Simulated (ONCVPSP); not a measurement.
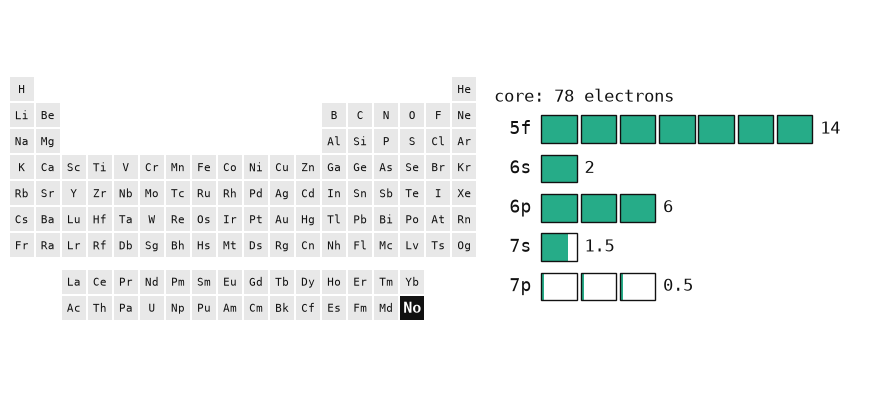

**Figure 1.** Left, the place of nobelium in the periodic table; right, the valence shells of the reference configuration: a box for each of the 2l + 1 orbitals, shaded by the share of the shell that is filled, with the electron count at the right.

# No: pseudopotential generation (part 1 of 2)

Nobelium (No, Z = 102), core [Xe] 4f14 5d10, reference valence 5f14 6s2 6p6 7s1.5 7p0.5, valence charge 24. Computed at this level: ONCV potential, PBEsol, scalar-relativistic, made with ONCVPSP 4.0.1.

### The input
```
# ATOM AND REFERENCE CONFIGURATION
# atsym  z   nc   nv     iexc    psfile
  No 102.00   13    5  -116133      upf
#
#   n    l    f
    1    0    2.00
    2    0    2.00
    2    1    6.00
    3    0    2.00
    3    1    6.00
    3    2   10.00
    4    0    2.00
    4    1    6.00
    4    2   10.00
    4    3   14.00
    5    0    2.00
    5    1    6.00
    5    2   10.00
    5    3   14.00
    6    0    2.00
    6    1    6.00
    7    0    1.50
    7    1    0.50
#
# PSEUDOPOTENTIAL AND OPTIMIZATION
# lmax
    3
#
#   l,   rc,      ep,       ncon, nbas, qcut
    0    1.60    0.00    3    7    6.00
    1    2.10    0.00    5    9    6.60
    2    2.05    0.34    5   10    5.00
    3    1.55    0.00    5   10   11.40
#
# LOCAL POTENTIAL
# lloc, lpopt,  rc(5),   dvloc0
    4    5    1.20    6.00
#
# VANDERBILT-KLEINMAN-BYLANDER PROJECTORs
# l, nproj, debl
    0    2    2.00
    1    3    0.90
    2    2    0.40
    3    3    2.80
#
# MODEL CORE CHARGE
# icmod, fcfact, rcfact
    3    5.75    1.10
#
# LOG DERIVATIVE ANALYSIS
# epsh1, epsh2, depsh
   -4.00    5.00    0.02
#
# OUTPUT GRID
# rlmax, drl
    6.00    0.01
#
# TEST CONFIGURATIONS
# ncnf
    4
# nvcnf
#   n    l    f
    5
    5    3   14.00
    6    0    2.00
    6    1    6.00
    7    0    2.00
    7    1    0.00
#
    5
    5    3   14.00
    6    0    2.00
    6    1    6.00
    7    0    1.00
    7    1    0.00
#
    5
    5    3   14.00
    6    0    2.00
    6    1    6.00
    7    0    0.00
    7    1    0.00
#
    5
    5    3   14.00
    6    0    2.00
    6    1    6.00
    7    0    1.00
    7    1    1.00
#
```

Launched with:
```bash
oncvpsp.x < No.dat > No.out
```

### Output (extracts)
```
ONCVPSP  (Optimized Norm-Conservinng Vanderbilt PSeudopotential)
scalar-relativistic version 4.0.1

#   n    l    f        energy (Ha)
    1    0    2.00    -5.5281674E+03
    2    0    2.00    -1.0770139E+03
    2    1    6.00    -8.5446814E+02
    3    0    2.00    -2.8041328E+02
    3    1    6.00    -2.2014827E+02
    3    2   10.00    -1.7667822E+02
    4    0    2.00    -7.5448768E+01
    4    1    6.00    -5.5890743E+01
    4    2   10.00    -3.9327412E+01
    4    3   14.00    -2.2788001E+01
    5    0    2.00    -1.7454493E+01
    5    1    6.00    -1.1146959E+01
    5    2   10.00    -5.4214356E+00
    5    3   14.00    -2.5326860E-01
    6    0    2.00    -2.3965471E+00
    6    1    6.00    -9.8391429E-01
    7    0    1.50    -1.7719940E-01
    7    1    0.50    -4.5560529E-02

Reference configufation results
  iterations    43
  all-electron total energy (Ha)   -3.65839999D+04

Begin loop to  construct optimized pseudo wave functions
and semi-local pseudopoentials for all angular momenta

Calculating optimized projector #   1

 for l=   0

    Fraction of norm inside rc  0.855393
    Optimizing pswf for qcut=   6.00 a_B^-1,  ecut=  17.98 Ha
    Residual kinetic energy error=  2.32D-04 Ha

    Energy error per electron        Cutoff
         Ha          eV             Ha
         0.01000     0.27211       12.58
         0.00100     0.02721       15.88
         0.00010     0.00272       34.81
         0.00001     0.00027       83.51

Calculating optimized projector #   2

 for l=   0

    Fraction of norm inside rc  0.035676
    Optimizing pswf for qcut=   6.00 a_B^-1,  ecut=  17.98 Ha
    Residual kinetic energy error=  6.89D-05 Ha

    Energy error per electron        Cutoff
         Ha          eV             Ha
         0.01000     0.27211        9.55
         0.00100     0.02721       14.08
         0.00010     0.00272       17.44
         0.00001     0.00027       36.97

   Wellstate for l =  1  n =  8
     eigenvalue =   0.8544
     asymptotic potential =   1.3544
     half-point radius =  5.3682

Calculating optimized projector #   1

 for l=   1

    Fraction of norm inside rc  0.849321
    Optimizing pswf for qcut=   6.59 a_B^-1,  ecut=  21.74 Ha
    Residual kinetic energy error=  1.34D-05 Ha

    Energy error per electron        Cutoff
         Ha          eV             Ha
         0.01000     0.27211       11.06
         0.00100     0.02721       15.87
         0.00010     0.00272       19.06
         0.00001     0.00027       24.68

Calculating optimized projector #   2

 for l=   1

    Fraction of norm inside rc  0.019422
    Optimizing pswf for qcut=   6.59 a_B^-1,  ecut=  21.74 Ha
    Residual kinetic energy error=  1.19D-06 Ha

    Energy error per electron        Cutoff
         Ha          eV             Ha
         0.01000     0.27211        3.20
         0.00100     0.02721        9.86
         0.00010     0.00272       15.62
         0.00001     0.00027       19.04

Calculating optimized projector #   3

 for l=   1

    Fraction of norm inside rc  0.074020
    Optimizing pswf for qcut=   6.59 a_B^-1,  ecut=  21.74 Ha
    Residual kinetic energy error=  1.28D-05 Ha

    Energy error per electron        Cutoff
         Ha          eV             Ha
         0.01000     0.27211        5.94
         0.00100     0.02721       15.25
         0.00010     0.00272       19.00
         0.00001     0.00027       22.69

WARNING wellstate: moderately localized bound state found for n= 6 l=  2
WARNING scattering state with energy  0.05000000
WARNING will be used for the first projector

   Wellstate for l =  2  n =  6
     eigenvalue =   0.0500
     asymptotic potential =   0.5500
     half-point radius =  4.0973

   Wellstate for l =  2  n =  7
     eigenvalue =   0.4500
     asymptotic potential =   0.9500
     half-point radius =  6.0839

Calculating optimized projector #   1

 for l=   2

    Fraction of norm inside rc  0.357009
    Optimizing pswf for qcut=   5.00 a_B^-1,  ecut=  12.49 Ha
    Residual kinetic energy error=  8.74D-05 Ha

    Energy error per electron        Cutoff
         Ha          eV             Ha
         0.01000     0.27211        5.04
         0.00100     0.02721        6.85
         0.00010     0.00272       11.61
         0.00001     0.00027       73.23

Calculating optimized projector #   2

 for l=   2

    Fraction of norm inside rc  0.171794
    Optimizing pswf for qcut=   5.00 a_B^-1,  ecut=  12.49 Ha
    Residual kinetic energy error=  5.45D-05 Ha

    Energy error per electron        Cutoff
         Ha          eV             Ha
         0.01000     0.27211        4.89
         0.00100     0.02721        6.70
         0.00010     0.00272        9.57
         0.00001     0.00027       47.24

   Wellstate for l =  3  n =  7
     eigenvalue =   2.5467
     asymptotic potential =   3.0467
     half-point radius =  3.4736

   Wellstate for l =  3  n =  8
     eigenvalue =   5.3467
     asymptotic potential =   5.8467
     half-point radius =  3.1634

Calculating optimized projector #   1

 for l=   3

    Fraction of norm inside rc  0.862227
    Optimizing pswf for qcut=  11.39 a_B^-1,  ecut=  64.88 Ha
    Residual kinetic energy error=  1.47D-05 Ha

    Energy error per electron        Cutoff
         Ha          eV             Ha
         0.01000     0.27211       47.52
         0.00100     0.02721       54.84
         0.00010     0.00272       60.30
         0.00001     0.00027       73.23

Calculating optimized projector #   2

 for l=   3

    Fraction of norm inside rc  0.085732
    Optimizing pswf for qcut=  11.39 a_B^-1,  ecut=  64.88 Ha
    Residual kinetic energy error=  2.47D-05 Ha

    Energy error per electron        Cutoff
         Ha          eV             Ha
         0.01000     0.27211       45.20
         0.00100     0.02721       54.14
         0.00010     0.00272       61.11
         0.00001     0.00027       80.93

Calculating optimized projector #   3

 for l=   3

    Fraction of norm inside rc  0.114558
    Optimizing pswf for qcut=  11.39 a_B^-1,  ecut=  64.88 Ha
    Residual kinetic energy error=  1.37D-04 Ha

    Energy error per electron        Cutoff
         Ha          eV             Ha
         0.01000     0.27211       50.11
         0.00100     0.02721       58.67
         0.00010     0.00272       65.91
         0.00001     0.00027      110.44

Construct Vanderbilt / Kleinmman-Bylander projectors

B matrix Hermiticity error, ll=   0
   1   2    2.8539E-04

  Orthonormal projector coefficients  1.1452E+01  1.7038E+00

B matrix Hermiticity error, ll=   1
   1   2    5.0140E-05
   1   3   -2.0197E-04
   2   3    2.0664E-05

  Orthonormal projector coefficients  1.1799E+01  3.0364E+00  4.4948E-01

B matrix Hermiticity error, ll=   2
   1   2    2.7474E-05

  Orthonormal projector coefficients  5.2509E+00  1.4404E+00

B matrix Hermiticity error, ll=   3
   1   2   -5.7958E-04
   1   3    1.0094E-03
   2   3    2.7631E-04

  Orthonormal projector coefficients -1.2360E+01 -6.8067E+00 -1.5313E+00

Model core correction analysis
  based on d2Exc/dn_idn_j

d2excae - all-electron derivatives

   -1.519741D-02   -1.402228D-02   -1.003622D-02   -1.710160D-03
   -4.059500D-04
   -1.402217D-02   -2.056821D-02   -1.597139D-02   -1.153863D-03
   -4.296654D-04
   -1.003608D-02   -1.597133D-02   -1.902591D-02   -3.865473D-03
   -5.812285D-04
   -1.709741D-03   -1.153649D-03   -3.864292D-03   -2.926916D-02
   -1.777372D-02
   -4.056932D-04   -4.296597D-04   -5.808965D-04   -1.774352D-02
   -3.260412D-02

d2excps - pseudofunction derivatives with no core correction

   -2.544277D-02   -2.080655D-02   -1.317614D-02   -2.171948D-03
   -5.347806D-04
   -2.080660D-02   -2.186433D-02   -1.682474D-02   -1.270443D-03
   -4.603177D-04
   -1.317605D-02   -1.682468D-02   -1.927042D-02   -3.935648D-03
   -5.921397D-04
   -2.171540D-03   -1.270206D-03   -3.934464D-03   -2.928344D-02
   -1.777662D-02
   -5.345269D-04   -4.603122D-04   -5.918080D-04   -1.774643D-02
   -3.260451D-02

rms 2nd derivative error    2.969418E-03

rmatch, rhocmatch    0.8221   32.0873

Teter function model core charge with specified parameters

d2excps - pseudofunction derivatives with core correction

   -2.084479D-02   -1.813719D-02   -1.242780D-02   -1.952745D-03
   -5.009530D-04
   -1.813714D-02   -2.025328D-02   -1.644535D-02   -1.130820D-03
   -4.422830D-04
   -1.242769D-02   -1.644529D-02   -1.920475D-02   -3.899408D-03
   -5.883469D-04
   -1.952330D-03   -1.130604D-03   -3.898225D-03   -2.927169D-02
   -1.777497D-02
   -5.006981D-04   -4.422778D-04   -5.880151D-04   -1.774478D-02
   -3.260431D-02

rms 2nd derivative error    1.765422E-03

Pseudoatom total energy -202.160288

Diagnostic tests using Vanderbilt-Kleinman-Bylander pseudopotentials
  1 or more projectors used as specified by nproj input data

   l    rcore       rmatch      e in        delta e   norm test  slope test

   0   1.6065080   1.6552851  -2.3965471   0.0000792   1.0002305   1.0002688
   0   1.6065080   1.6552851  -0.1771994   0.0000029   1.0000391   1.0000553

   1   2.1027713   2.1666160  -0.9839143  -0.0000009   1.0001291   1.0001359
   1   2.1027713   2.1666160  -0.0455605   0.0000008   1.0000358   1.0000302
   1   2.1027713   2.1666160   0.8544395   0.0000168   1.0002984   1.0002984

   2   2.0530528   2.1153879   0.0500000   0.0000041   1.0001144   1.0001144
   2   2.0530528   2.1153879   0.4500000   0.0000048   1.0001502   1.0001502

   3   1.5591683   1.6065080  -0.2532686  -0.0000055   1.0003051   1.0003064
   3   1.5591683   1.6065080   2.5467314   0.0000843   1.0004667   1.0004667
   3   1.5591683   1.6065080   5.3467314   0.0001072   1.0005576   1.0005576

 Testing for bound ghosts
   n   l    E NL Schr. Eq   E Basis Diag.   E Cutoff

   1   0       -2.396468       -2.396519     73.41
   2   0       -0.177197       -0.061759     73.41

   2   1       -0.983915       -0.983903    113.31
   3   1       -0.045560        0.064304    113.31

   3   2       -0.034460       -0.003222    131.18

   4   3       -0.253274       -0.252570    304.83

 Testing for highly-localized positive-energy ghosts
       l    <radius>/rc     E Basis Diag.   E Cutoff

       0        0.357858        2.509482     73.41  WARNING - GHOST(+)

       1        0.976318       10.920203    113.31  WARNING - GHOST(+)

Test configuration 0

   n   l     f        eae           eps        diff
   1   0  2.0000-5528.16743739
   2   0  2.0000-1077.01391797
   2   1  6.0000 -854.46813564
   3   0  2.0000 -280.41328476
   3   1  6.0000 -220.14826926
   3   2 10.0000 -176.67822224
   4   0  2.0000  -75.44876829
   4   1  6.0000  -55.89074266
   4   2 10.0000  -39.32741195
   4   3 14.0000  -22.78800115
   5   0  2.0000  -17.45449272
   5   1  6.0000  -11.14695936
   5   2 10.0000   -5.42143564
   5   3 14.0000   -0.25326860   -0.25327408   -5.48D-06
   6   0  2.0000   -2.39654710   -2.39646787    7.92D-05
   6   1  6.0000   -0.98391429   -0.98391514   -8.58D-07
   7   0  1.5000   -0.17719940   -0.17719651    2.89D-06
   7   1  0.5000   -0.04556053   -0.04555976    7.72D-07

    Total energies and differences
      AE_ref= -3.65839999D+04  AE_tst= -3.65839999D+04  dif=  0.00D+00
      PS_ref= -2.02160288D+02  PS_tst= -2.02160288D+02  dif=  1.64D-11
      PSP excitation error= -1.64D-11

Test configuration 1

   n   l     f        eae           eps        diff
   1   0  2.0000-5528.12757170
   2   0  2.0000-1076.97434237
   2   1  6.0000 -854.42856887
   3   0  2.0000 -280.37394504
   3   1  6.0000 -220.10893311
   3   2 10.0000 -176.63887985
   4   0  2.0000  -75.40936600
   4   1  6.0000  -55.85133166
   4   2 10.0000  -39.28800234
   4   3 14.0000  -22.74862039
   5   0  2.0000  -17.41502345
   5   1  6.0000  -11.10741570
   5   2 10.0000   -5.38176275
   5   3 14.0000   -0.21332626   -0.21326804    5.82D-05
   6   0  2.0000   -2.35590598   -2.35587606    2.99D-05
   6   1  6.0000   -0.94359502   -0.94365951   -6.45D-05
   7   0  2.0000   -0.15275598   -0.15275560    3.81D-07

    Total energies and differences
      AE_ref= -3.65839999D+04  AE_tst= -3.65840640D+04  dif= -6.41D-02
      PS_ref= -2.02160288D+02  PS_tst= -2.02224429D+02  dif= -6.41D-02
      PSP excitation error=  5.50D-05

Test configuration 2
```

(Continued in part 2.) Outcome of the run: generated, with a spurious state above the valence levels.

Time and hardware: the ONCVPSP run behind this took 8 s on one thread (processor not recorded).
